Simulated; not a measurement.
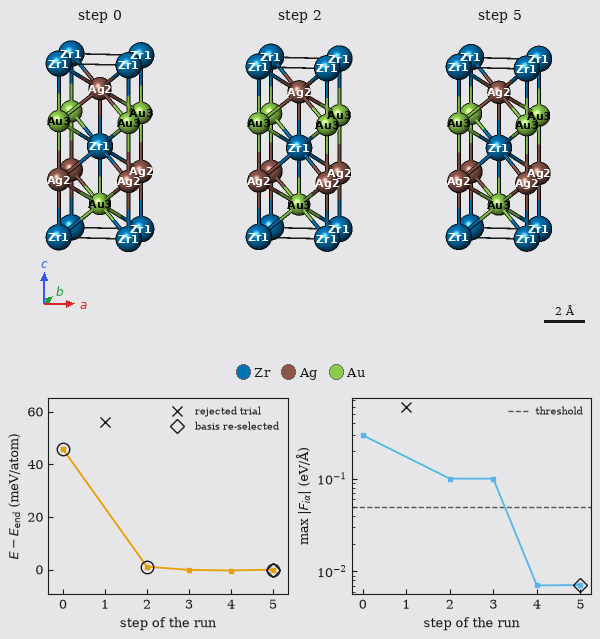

Frames of a relaxation of a crystal of ZrAgAu (a generated structure, set up in I4mm) (coarse preliminary run), marked on the history of the run. The picture is a ball-and-stick view of the conventional cell (2 times the calculation's cell), seen slightly off an axis. Lengths and directions refer to the drawn axes.

All numbers below come from DFT PBEsol, scalar-relativistic, plane waves, PAW.

Input file:
```yaml
crystal:
  lattice:
    - [-1.8134090555, 1.8134090555, 4.4851880693]
    - [1.8134090555, -1.8134090555, 4.4851880693]
    - [1.8134090555, 1.8134090555, -4.4851880693]
  atoms:
    - { symbol: Zr, position: [0.0, 0.0, 0.0] }
    - { symbol: Ag, position: [0.33168188, 0.33168188, 0.0] }
    - { symbol: Au, position: [0.66831812, 0.66831812, 0.0] }
basis:
  ecutwfc: 420
kpoints:
  mp_grid: { grid: [8, 8, 8] }
hamiltonian:
  xc: pbesol
scf:
  occupations: { method: gaussian, width: 0.1 }
output:
  forces: true
  stress: true
  eigenvalues: true
relax:
  adjacent_minimum: "off"
  f_tol: 0.05
  max_steps: 80
  cell: { stress_tol: 0.5 }
```

Run as
```bash
dft run input.yaml --threads 1 --pin off --max-ram 3072MiB --backend cpu --events-out ev --progress --plain --runs-dir out
```

> What happens along the run?

The energy falls by 45.8 meV per atom in 3 accepted moves (5 points after the start). Largest force component: 0.3 eV/Å at the start, 0.0071 eV/Å at the end. The pressure goes from −9.18 to 0.00 GPa. The line search rejected the trial step at point 1 of the run, counted from 0. The SCF was repeated once at an unchanged geometry on a basis and grid sized afresh for the cell, which shifted the energy by 0.3 meV per atom at most. Ag2 moves most relative to the cell: 0.026 Å along −c. By element the largest moves are Ag 0.026 Å, Zr 0.019 Å, Au 0.007 Å. The volume changes by −7.2 %, with a = b 3.627 → 3.532 Å (−2.6 %), c 8.970 → 8.779 Å (−2.1 %). Among the contacts that change: Zr1–Ag2 2.975 → 2.866 Å, Ag2–Au3 2.954 → 2.864 Å, Zr1–Au3 2.976 → 2.896 Å, Zr1–Au3 (another image) 2.975 → 2.924 Å. The space group stays I4mm (No. 107). Cost: 29 s on 1 thread of Intel(R) Xeon(R) 6975P-C (Granite Rapids), with other jobs on the host, peak memory 0.47 GiB. Energy changes below include the shifts from bases selected anew. From step 0 to 2: Ag2 moves most (0.02 Å), volume −6.1 %, energy −44.7 meV per atom. From step 2 to 5: volume −1.2 %, energy −1.1 meV per atom.

```tsv
step	E − E(0), meV/atom	largest force component, eV/Å	pressure, GPa	volume, Å³/atom	note
0	0.00	0.2953	-9.18	19.666	
1	10.43	0.5993	13.87	16.930	rejected
2	-44.71	0.1004	-1.70	18.470	
3	-45.93	0.1002	-0.17	18.273	
4	-46.15	0.0071	0.00	18.252	
5	-45.81	0.0071	0.00	18.252	same geometry, new basis
```
